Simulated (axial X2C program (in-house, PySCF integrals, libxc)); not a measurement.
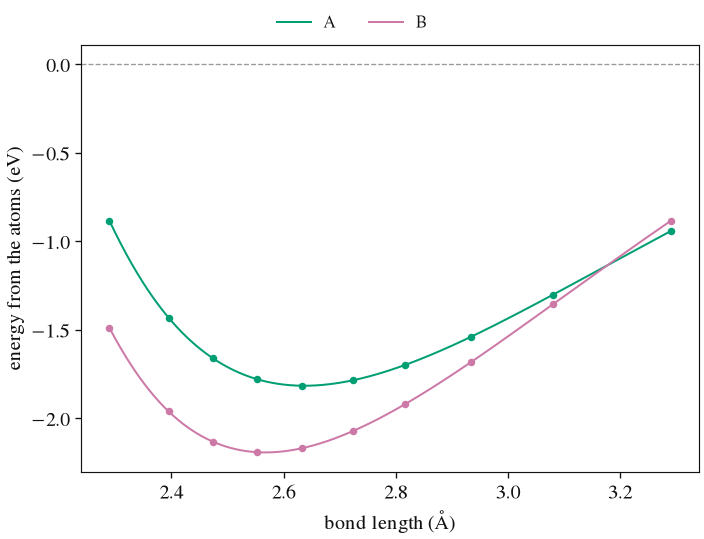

Energy from the atoms of AtBr without and with spin-orbit coupling, each for the lowest determinant of its search; each curve counts from its own atoms. Two-component run: Diatomic molecule, all-electron two-component X2C with atomic mean field, collinear spin, one determinant with the occupation by ω held, energies from the lowest atomic determinants, closed shells restricted. Computed with an in-house axial X2C program; basis dyall-cv3z; with the Gaunt term; method TPSSh; Ω = 0. The other run uses one-electron spin-free X2C with complex orbitals, without the two-electron relativistic terms, so the difference isn't spin-orbit coupling alone; closed shells. Splines pass through the computed points, which are marked.

### The curves are spin-free and two-component. Which is which?

A: two-component (−0.88 eV at 2.29 Å); B: spin-free (−1.49 eV at 2.29 Å).

Limits of at least one run: functional without a current term on a determinant with orbital currents, of the molecule or an atom.

Of two timed runs behind this (inputs of 2 atoms), the shorter needed 14 s of wall time and the longer 20 s, on one thread of Arm Neoverse V1. The hosts were shared with other jobs.
